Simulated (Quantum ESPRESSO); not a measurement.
# Band structure of GaN

A single layer of GaN with a hexagonal cell, flat, with a = 3.214 Å in the plane. The bands below were calculated in Quantum ESPRESSO with the PBE functional (a plane-wave cutoff of 1415 eV). Dots are the computed points. Zero is the top of the valence band.

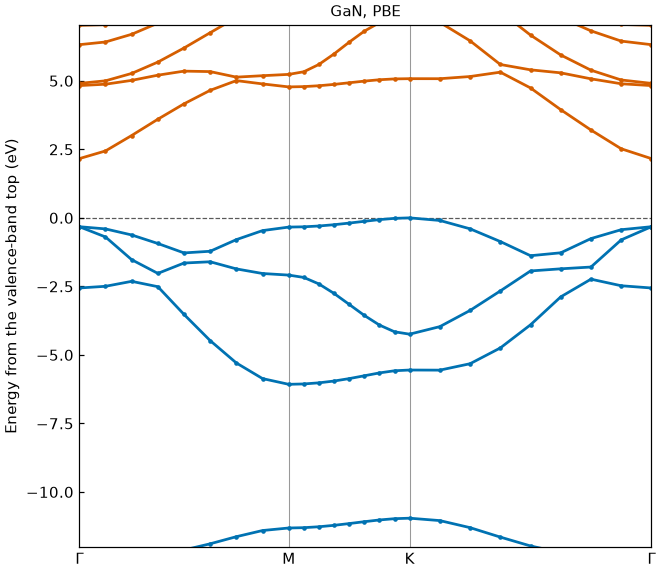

**Where on the path is the highest filled state?** At K.

**Where is the bottom of the conduction band?** At Γ.

**Is the gap on this path direct, and how large is it?** Indirect, 2.16 eV; the smallest vertical gap is 2.48 eV.

Gaps from PBE tend to fall short of measured ones, often by a third or more.

Wall times in the study that this comes from, which may hold more runs than are used here (Quantum ESPRESSO's pw.x, PBE, GaN, 2 atoms, cutoff 104 Ry), all on 4 MPI ranks of Arm Neoverse V2, shared host:

| run | k-mesh | wall time |
| --- | --- | --- |
| SCF | 12×12×1 | 22 s |
| bands at fixed density | – | 7.5 s |

Each time is that of one step. Some steps read the files of earlier runs, which need not all be listed here.

[This study's Quantum ESPRESSO runs used version 7.5.]
